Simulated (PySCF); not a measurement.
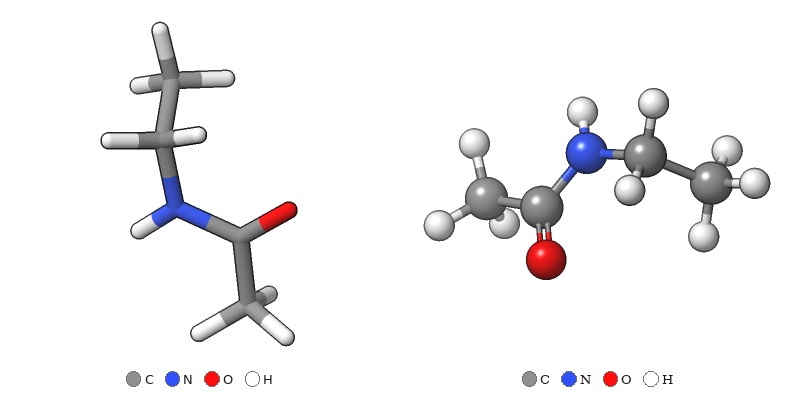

The same structure drawn twice, from different directions.

Computed geometry: PBE0-D3(BJ)/def2-SVP optimisation. No frequency run is at hand to confirm it as a minimum.

What does the picture show?

Formula C₄H₉NO. Its SMILES string is `CCNC(C)=O`. It has no ring. Among its groups: amide. The point group is C1. Coordination: 3 C tetrahedral; 1 N trigonal planar; 1 C trigonal planar.

Cost: the PBE0-D3(BJ)/def2-SVP geometry optimisation behind this (15 atoms in its input) took 65 s of wall time on one thread of Arm Neoverse V2, with a peak memory of 0.53 GiB. The host was shared with other jobs, which can slow a run.
